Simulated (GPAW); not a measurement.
SbH₂I: calculation of the molecule and its ions

- system: SbH₂I, SMILES [SbH2][I]
- method: RPBE/real-space grid, scalar-relativistic datasets (GPAW 26.7.0)

The geometry comes from this level: GFN2-xTB.

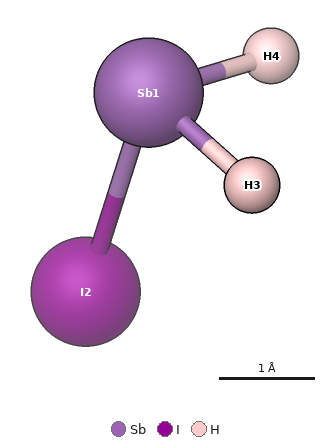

*The structure as given in the input (ball-and-stick view, seen at a tilt; atoms are numbered from 1 in the order of the input). Sticks mark near contacts.*

Bond lengths as drawn: H–Sb 1.70 Å and I–Sb 2.70 Å.

## Input (calc.py)
```python
from ase.io import read
from gpaw import GPAW

atoms = read("mol.xyz")
atoms.center(vacuum=4.5)

energies = {}
for name, charge, unpaired in [("neutral", 0, 0), ("oxidised", 1, 1)]:
    atoms.set_initial_magnetic_moments([unpaired / len(atoms)] * len(atoms))
    gpaw_calc = GPAW(mode="fd",
                     xc="RPBE",
                     symmetry="off",
                     occupations={"name": "fermi-dirac", "width": 0.0, "fixmagmom": unpaired > 0},
                     charge=charge,
                     maxiter=100,
                     h=0.25,
                     txt="-")
    atoms.calc = gpaw_calc
    energies[name] = atoms.get_potential_energy()
    print(f'{name:10} {energies[name]:12.5f} eV')

ip = energies["oxidised"] - energies["neutral"]
print(f"Vertical IP: {ip:.3f} eV")
```

## File mol.xyz
```
4

Sb    -0.559720     0.204250     0.681690
I      2.091990     0.272240     0.204150
H     -0.871030     0.863760    -0.857360
H     -0.661230    -1.340250    -0.028490
```

Hardware: 1 thread of Arm Neoverse V2, 24 GiB of memory available, shared host.

Run as:
```bash
python calc.py > calc.log
```

## The program's output
```
__  _  _
 | _ |_)|_||  |
 |__||  | ||/\| - 26.7.0

units:  Angstrom and eV
cores:  1
OpenMP: False

Versions:
  Python: 3.12.14
  ASE:    3.29.0
  Numpy:  2.5.5
  Scipy:  1.18.1
  Libxc:  7.0.0

        _gpaw.cpython-312-aarch64-linux-gnu.so

Input parameters:
  mode=FD(),
  charge=0.0,
  h=0.25,
  maxiter=100,
  occupations=Occupations(name='fermi-dirac', width=0.0, fixmagmom=False),
  symmetry=Symmetry(point_group=False, time_reversal=False),
  xc=XC(name='RPBE')

Diagonalizing LCAO Hamiltonian
Converting LCAO to fd mode
        .----------------------------.
       /|                            |
      / |                            |
     /  |                            |
    /   |                            |
   /    |                            |
  /     |                            |
 *      |                            |
 |      |                            |
 |      |       Sb     I             |
 |      |       H                    |
 |      |      H                     |
 |      |                            |
 |      .----------------------------.
 |     /                            /
 |    /                            /
 |   /                            /
 |  /                            /
 | /                            /
 |/                            /
 *----------------------------*

Atoms  # Å, Bohr magnetons
|   | symbol |        x |        y |        z |    initial magnetic moments |
|---|--------|----------|----------|----------|-----------------------------|
| 0 |     Sb | 4.811310 | 6.044500 | 6.039050 | ( 0.0000,  0.0000,  0.0000) |
| 1 |      I | 7.463020 | 6.112490 | 5.561510 | ( 0.0000,  0.0000,  0.0000) |
| 2 |      H | 4.500000 | 6.704010 | 4.500000 | ( 0.0000,  0.0000,  0.0000) |
| 3 |      H | 4.709800 | 4.500000 | 5.328870 | ( 0.0000,  0.0000,  0.0000) |

Unit cell  # Å
| periodic |         x |         y |         z |   lengths |    angles |
|----------|-----------|-----------|-----------|-----------|-----------|
|       no | 11.963020 |  0.000000 |  0.000000 | 11.963020 | 90.000000 |
|       no |  0.000000 | 11.204010 |  0.000000 | 11.204010 | 90.000000 |
|       no |  0.000000 |  0.000000 | 10.539050 | 10.539050 | 90.000000 |

Number of symmetries: 1
Symmetry operations  # r_c * U_cc + t_c -> r_c
|   | kind |            matrix            |
|---|------|------------------------------|
| 0 |  E   |  1, 0, 0,  0, 1, 0,  0, 0, 1 |

BZ-sampling:
  Number of BZ points: 1
  Number of IBZ points: 1

  Monkhorst-Pack size: [1, 1, 1]
  Monkhorst-Pack shift: [0, 0, 0]

K-points  # in reciprocal-cell coordinates
|   |                                coordinates |     weight |
|---|--------------------------------------------|------------|
| 0 | (  0.00000000,   0.00000000,   0.00000000) | 1.00000000 |

Uniform wave function grid shape: (np.int64(47), np.int64(43), np.int64(43))
Spin-components: 1 (collinear spins)
Bands:           15
Projectors:      17
Spin-degeneracy: 2
Datatype:        float64

  Storage: CPU
  Wave functions: 10_428_360 bytes (10_428_360 per core)

Parallelization:
  kpt:    1
  domain: 1
  band:   1

Density:
  Valence electrons: 24.0
  Components: 1
  Grid points: [48 44 44]
  Charge: 0.0  # |e|

Potential:
  Grid points: [48 44 44]

species:
  Sb:
    name:    Antimony
    Z:       51.0
    valence: 15
    core:    36
    charge:  0.0  # [|e|]
    file:    Sb.RPBE.gz
    compensation charges:
      type: gauss
      rc: 0.36  # [Å]
      lmax: 2
    cutoffs:
      filter: 2.23  # [Å]
      core: 2.23  # [Å]
    projectors
    | kind |    occ | energy [eV] | rcut [Å] |
    |------|--------|-------------|----------|
    |   5s |  2.000 |     -12.749 |    1.154 |
    |   5p |  3.000 |      -4.786 |    1.233 |
    |   4d | 10.000 |     -33.516 |    1.196 |
    |    s |        |      14.463 |    1.154 |
    |    p |        |      22.425 |    1.233 |
    |    d |        |      -6.304 |    1.196 |

    Using partial waves for Sb as LCAO basis

  I:
    name:    Iodine
    Z:       53.0
    valence: 7
    core:    46
    charge:  0.0  # [|e|]
    file:    I.RPBE.gz
    compensation charges:
      type: gauss
      rc: 0.37  # [Å]
      lmax: 2
    cutoffs:
      filter: 2.06  # [Å]
      core: 2.90  # [Å]
    projectors
    | kind |    occ | energy [eV] | rcut [Å] |
    |------|--------|-------------|----------|
    |   5s |  2.000 |     -17.323 |    1.164 |
    |   5p |  5.000 |      -7.053 |    1.164 |
    |    s |        |       9.889 |    1.164 |
    |    p |        |      20.158 |    1.164 |
    |    d |        |       0.000 |    1.164 |

    Using partial waves for I as LCAO basis

  H:
    name:    Hydrogen
    Z:       1.0
    valence: 1
    core:    0
    charge:  0.0  # [|e|]
    file:    H.RPBE.gz
    compensation charges:
      type: gauss
      rc: 0.15  # [Å]
      lmax: 2
    cutoffs:
      filter: 0.85  # [Å]
      core: 0.53  # [Å]
    projectors
    | kind |    occ | energy [eV] | rcut [Å] |
    |------|--------|-------------|----------|
    |   1s |  1.000 |      -6.572 |    0.476 |
    |    s |        |      20.639 |    0.476 |
    |    p |        |       0.000 |    0.476 |

    Using partial waves for H as LCAO basis

Reference energy: -369866.129178  # eV

eigensolver:
  PPCG
  Converge bands: occupied
  niter=2

density mixing:
  MSR1-Mixer
  Pratt-step length: 0.05
  Maximum mixing coefficient: 0.75
  Old densities: 10
  SVD Regularization: 0.005
  Good broyden scale: 1.0
  Trust region scale: 1.0
  Backstep threshold: 4.0
  History deletion threshold: 6.0
  Fourier metric: weight=20.0, sigma=0.015

occupation numbers:
  # Zero width

FastPoissonSolver using
    Stencil: 6*3+1=19 point O(h^6) finite-difference Laplacian
    FFT axes: []
    FST axes: [np.int64(1), np.int64(2), np.int64(0)]

xc functional:
  name: RPBE with 2 nearest neighbor stencil
interpolation: tri-quintic # 5. degree polynomial

Initialization done in: 0.652 s

convergence criteria:
- Maximum [total energy] change in last 3 cyles: 0.0005 eV / valence electron
- Maximum integral of absolute [dens]ity change: 0.0001 electrons / valence electron
- Maximum integral of absolute [eigenst]ate change: 4e-08 eV^2 / valence electron
maximum number of iterations: 100

SCF iterations
|iter     |     time |      energy | eigst |  dens |
|---------|----------|-------------|-------|-------|
|iter:   1| 00:00:01 |  -12.310970 | +0.74 |       |
|iter:   2| 00:00:01 |  -12.281214 | -0.66 | -1.06 |
|iter:   3| 00:00:02 |  -11.796567 | -0.61 | -1.10 |
|iter:   4| 00:00:02 |  -11.766606 | -1.02 | -1.58 |
|iter:   5| 00:00:03 |  -11.762951 | -1.78 | -1.93 |
|iter:   6| 00:00:03 |  -11.764947c| -2.66 | -2.27 |
|iter:   7| 00:00:04 |  -11.765328c| -3.28 | -2.76 |
|iter:   8| 00:00:04 |  -11.765349c| -4.15 | -3.45 |
|iter:   9| 00:00:05 |  -11.765353c| -4.67 | -3.87 |
|iter:  10| 00:00:05 |  -11.765354c| -5.25 | -4.35c|
|iter:  11| 00:00:06 |  -11.765355c| -5.75 | -4.89c|
|iter:  12| 00:00:06 |  -11.765355c| -6.23 | -5.19c|
|iter:  13| 00:00:07 |  -11.765355c| -6.77 | -5.52c|
|iter:  14| 00:00:07 |  -11.765355c| -7.24 | -5.98c|
|iter:  15| 00:00:08 |  -11.765355c| -7.80c| -6.16c|

Converged in 15 steps
SCF loop duration: 6.834 s (0.456 s/step)
Energy contributions relative to reference atoms: (reference = -369866.129178)

Energy contributions:
  Kinetic:          12.840829
  Coulomb:         -14.865092
  Zero:              0.137646
  External:          0.000000
  Xc:               -9.878738
  Entropy:           0.000000
  Spinorbit:         0.000000
  ----------------------------
  Free energy:     -11.765355
  Extrapolated:    -11.765355

dipole moment: (-0.407750, 0.000988, 0.105660)  # |e|*Ang

Fermi level: -4.380
Eigenvalues  # (at kpt = [0.000, 0.000, 0.000])
| band index |      eig [eV] | occ [0-2] |
|------------|---------------|-----------|
|          0 |       -33.887 |     2.000 |
|        ... |               |           |
|          4 |       -33.620 |     2.000 |
|          5 |       -17.283 |     2.000 |
|          6 |       -14.232 |     2.000 |
|          7 |        -8.796 |     2.000 |
|          8 |        -8.422 |     2.000 |
|          9 |        -7.393 |     2.000 |
|         10 |        -6.360 |     2.000 |
|         11 |        -6.092 |     2.000 |
|         12 |        -2.667 |     0.000 |
|         13 |        -1.344 |     0.000 |
|         14 |        -0.965 |     0.000 |

Gap: 3.425 eV
Transition (v -> c):
  (s=0, k=0, n=11, [0.00, 0.00, 0.00]) -> (s=0, k=0, n=12, [0.00, 0.00, 0.00])
No difference between direct/indirect transitions
vacuum-level: 0.000  # V
neutral       -11.76535 eV
  __  _  _
 | _ |_)|_||  |
 |__||  | ||/\| - 26.7.0

units:  Angstrom and eV
cores:  1
OpenMP: False

Versions:
  Python: 3.12.14
  ASE:    3.29.0
  Numpy:  2.5.5
  Scipy:  1.18.1
  Libxc:  7.0.0

        _gpaw.cpython-312-aarch64-linux-gnu.so

Input parameters:
  mode=FD(),
  charge=1,
  h=0.25,
  maxiter=100,
  occupations=Occupations(name='fermi-dirac', width=0.0, fixmagmom=True),
  symmetry=Symmetry(point_group=False, time_reversal=False),
  xc=XC(name='RPBE')

timing:  # [seconds]
  Total: 7.516  # ━━━━━━━━━━━━━━━━━━━━━━━━━━━━━━━━━━━━━━━━━━━━━━━━━━━━━━━━━━━
  Init:  0.652  # ━━━━━
  SCF:   6.834  # ━━━━━━━━━━━━━━━━━━━━━━━━━━━━━━━━━━━━━━━━━━━━━━━━━━━━━╸

Max RSS: 313.754  # MiB

Diagonalizing LCAO Hamiltonian
Converting LCAO to fd mode
        .----------------------------.
       /|                            |
      / |                            |
     /  |                            |
    /   |                            |
   /    |                            |
  /     |                            |
 *      |                            |
 |      |                            |
 |      |       Sb     I             |
 |      |       H                    |
 |      |      H                     |
 |      |                            |
 |      .----------------------------.
 |     /                            /
 |    /                            /
 |   /                            /
 |  /                            /
 | /                            /
 |/                            /
 *----------------------------*

Atoms  # Å, Bohr magnetons
|   | symbol |        x |        y |        z |    initial magnetic moments |
|---|--------|----------|----------|----------|-----------------------------|
| 0 |     Sb | 4.811310 | 6.044500 | 6.039050 | ( 0.0000,  0.0000,  0.2500) |
| 1 |      I | 7.463020 | 6.112490 | 5.561510 | ( 0.0000,  0.0000,  0.2500) |
| 2 |      H | 4.500000 | 6.704010 | 4.500000 | ( 0.0000,  0.0000,  0.2500) |
| 3 |      H | 4.709800 | 4.500000 | 5.328870 | ( 0.0000,  0.0000,  0.2500) |

Unit cell  # Å
| periodic |         x |         y |         z |   lengths |    angles |
|----------|-----------|-----------|-----------|-----------|-----------|
|       no | 11.963020 |  0.000000 |  0.000000 | 11.963020 | 90.000000 |
|       no |  0.000000 | 11.204010 |  0.000000 | 11.204010 | 90.000000 |
|       no |  0.000000 |  0.000000 | 10.539050 | 10.539050 | 90.000000 |

Number of symmetries: 1
Symmetry operations  # r_c * U_cc + t_c -> r_c
|   | kind |            matrix            |
|---|------|------------------------------|
| 0 |  E   |  1, 0, 0,  0, 1, 0,  0, 0, 1 |

BZ-sampling:
  Number of BZ points: 1
  Number of IBZ points: 1

  Monkhorst-Pack size: [1, 1, 1]
  Monkhorst-Pack shift: [0, 0, 0]

K-points  # in reciprocal-cell coordinates
|   |                                coordinates |     weight |
|---|--------------------------------------------|------------|
| 0 | (  0.00000000,   0.00000000,   0.00000000) | 1.00000000 |

Uniform wave function grid shape: (np.int64(47), np.int64(43), np.int64(43))
Spin-components: 2 (collinear spins)
Bands:           15
Projectors:      17
Spin-degeneracy: 1
Datatype:        float64

  Storage: CPU
  Wave functions: 20_856_720 bytes (20_856_720 per core)

Parallelization:
  kpt:    1
  domain: 1
  band:   1

Density:
  Valence electrons: 24.0
  Components: 2
  Grid points: [48 44 44]
  Charge: 1.0  # |e|

Potential:
  Grid points: [48 44 44]

species:
  Sb:
    name:    Antimony
    Z:       51.0
    valence: 15
    core:    36
    charge:  0.0  # [|e|]
    file:    Sb.RPBE.gz
    compensation charges:
      type: gauss
      rc: 0.36  # [Å]
      lmax: 2
    cutoffs:
      filter: 2.23  # [Å]
      core: 2.23  # [Å]
    projectors
    | kind |    occ | energy [eV] | rcut [Å] |
    |------|--------|-------------|----------|
    |   5s |  2.000 |     -12.749 |    1.154 |
    |   5p |  3.000 |      -4.786 |    1.233 |
    |   4d | 10.000 |     -33.516 |    1.196 |
    |    s |        |      14.463 |    1.154 |
    |    p |        |      22.425 |    1.233 |
    |    d |        |      -6.304 |    1.196 |

    Using partial waves for Sb as LCAO basis

  I:
    name:    Iodine
    Z:       53.0
    valence: 7
    core:    46
    charge:  0.0  # [|e|]
    file:    I.RPBE.gz
    compensation charges:
      type: gauss
      rc: 0.37  # [Å]
      lmax: 2
    cutoffs:
      filter: 2.06  # [Å]
      core: 2.90  # [Å]
    projectors
    | kind |    occ | energy [eV] | rcut [Å] |
    |------|--------|-------------|----------|
    |   5s |  2.000 |     -17.323 |    1.164 |
    |   5p |  5.000 |      -7.053 |    1.164 |
    |    s |        |       9.889 |    1.164 |
    |    p |        |      20.158 |    1.164 |
    |    d |        |       0.000 |    1.164 |

    Using partial waves for I as LCAO basis

  H:
    name:    Hydrogen
    Z:       1.0
    valence: 1
    core:    0
    charge:  0.0  # [|e|]
    file:    H.RPBE.gz
    compensation charges:
      type: gauss
      rc: 0.15  # [Å]
      lmax: 2
    cutoffs:
      filter: 0.85  # [Å]
      core: 0.53  # [Å]
    projectors
    | kind |    occ | energy [eV] | rcut [Å] |
    |------|--------|-------------|----------|
    |   1s |  1.000 |      -6.572 |    0.476 |
    |    s |        |      20.639 |    0.476 |
    |    p |        |       0.000 |    0.476 |

    Using partial waves for H as LCAO basis

Reference energy: -369866.129178  # eV

eigensolver:
  PPCG
  Converge bands: occupied
  niter=2

density mixing:
  MSR1-Mixer
  Pratt-step length: 0.05
  Maximum mixing coefficient: 0.75
  Old densities: 10
  SVD Regularization: 0.005
  Good broyden scale: 1.0
  Trust region scale: 1.0
  Backstep threshold: 4.0
  History deletion threshold: 6.0
  Fourier metric: weight=20.0, sigma=0.015

occupation numbers:
  Fixed magnetic moment: 1.000
  # Zero width

FastPoissonSolver using
    Stencil: 6*3+1=19 point O(h^6) finite-difference Laplacian
    FFT axes: []
    FST axes: [np.int64(1), np.int64(2), np.int64(0)]

xc functional:
  name: RPBE with 2 nearest neighbor stencil
interpolation: tri-quintic # 5. degree polynomial

Initialization done in: 0.841 s

convergence criteria:
- Maximum [total energy] change in last 3 cyles: 0.0005 eV / valence electron
- Maximum integral of absolute [dens]ity change: 0.0001 electrons / valence electron
- Maximum integral of absolute [eigenst]ate change: 4e-08 eV^2 / valence electron
maximum number of iterations: 100

SCF iterations
|iter     |     time |      energy | eigst |  dens |  magmom |
|---------|----------|-------------|-------|-------|---------|
|iter:   1| 00:00:09 |   -5.161725 | +1.04 |       |  +0.9972|
|iter:   2| 00:00:10 |   -4.852908 | -0.29 | -0.76 |  +0.9973|
|iter:   3| 00:00:11 |   -2.938400 | -0.02 | -0.79 |  +0.9992|
|iter:   4| 00:00:11 |   -2.865974 | -0.61 | -1.22 |  +0.9995|
|iter:   5| 00:00:12 |   -2.826651 | -1.51 | -1.39 |  +0.9996|
|iter:   6| 00:00:13 |   -2.820445 | -1.93 | -1.58 |  +0.9999|
|iter:   7| 00:00:14 |   -2.822613c| -2.69 | -2.12 |  +1.0000|
|iter:   8| 00:00:15 |   -2.823060c| -3.32 | -2.55 |  +1.0000|
|iter:   9| 00:00:15 |   -2.823116c| -3.97 | -3.05 |  +1.0000|
|iter:  10| 00:00:16 |   -2.823126c| -4.58 | -3.43 |  +1.0000|
|iter:  11| 00:00:17 |   -2.823128c| -5.28 | -3.94 |  +1.0000|
|iter:  12| 00:00:18 |   -2.823128c| -5.88 | -4.35c|  +1.0000|
|iter:  13| 00:00:19 |   -2.823128c| -6.56 | -4.84c|  +1.0000|
|iter:  14| 00:00:20 |   -2.823129c| -7.12 | -5.21c|  +1.0000|
|iter:  15| 00:00:20 |   -2.823129c| -7.60c| -5.59c|  +1.0000|

Converged in 15 steps
SCF loop duration: 11.873 s (0.792 s/step)
Energy contributions relative to reference atoms: (reference = -369866.129178)

Energy contributions:
  Kinetic:           0.044194
  Coulomb:          -0.767761
  Zero:              0.141174
  External:          0.000000
  Xc:               -2.240736
  Entropy:           0.000000
  Spinorbit:         0.000000
  ----------------------------
  Free energy:      -2.823129
  Extrapolated:     -2.823129

dipole moment: (5.746732, 6.059602, 5.829979)  # |e|*Ang

Total magnetic moment: (0.000000, 0.000000, 1.000000)

Local magnetic moments
|        x |        y |        z |
|----------|----------|----------|
| 0.000000 | 0.000000 | 0.115688 |  # Sb   0
| 0.000000 | 0.000000 | 0.316483 |  # I    1
| 0.000000 | 0.000000 | 0.024399 |  # H    2
| 0.000000 | 0.000000 | 0.024418 |  # H    3

Fermi levels: -10.052, -12.010
Eigenvalues  # (at kpt = [0.000, 0.000, 0.000])
| band index |      eig [eV] | occ [0-1] |      eig [eV] | occ [0-1] |
|------------|---------------|-----------|---------------|-----------|
|          0 |       -40.021 |     1.000 |       -39.995 |     1.000 |
|        ... |               |           |               |           |
|          4 |       -39.769 |     1.000 |       -39.729 |     1.000 |
|          5 |       -23.889 |     1.000 |       -23.486 |     1.000 |
|          6 |       -20.228 |     1.000 |       -20.005 |     1.000 |
|          7 |       -14.515 |     1.000 |       -14.291 |     1.000 |
|          8 |       -14.484 |     1.000 |       -14.233 |     1.000 |
|          9 |       -13.602 |     1.000 |       -13.076 |     1.000 |
|         10 |       -12.603 |     1.000 |       -12.238 |     1.000 |
|         11 |       -12.448 |     1.000 |       -11.782 |     0.000 |
|         12 |        -8.322 |     0.000 |        -8.133 |     0.000 |
|         13 |        -6.684 |     0.000 |        -6.446 |     0.000 |
|         14 |        -5.785 |     0.000 |        -5.615 |     0.000 |

Gap: 3.460 eV
Transition (v -> c):
  (s=1, k=0, n=11, [0.00, 0.00, 0.00]) -> (s=0, k=0, n=12, [0.00, 0.00, 0.00])
No difference between direct/indirect transitions
vacuum-level: 0.000  # V
oxidised       -2.82313 eV
Vertical IP: 8.942 eV
```

## Summary

- outcome: converged
- ionisation energy: 8.94 eV
- wall time: 21 s
- peak memory: 0.4 GiB

## Notes

On so coarse a grid the energy depends on the position of the molecule, which gives spurious forces.
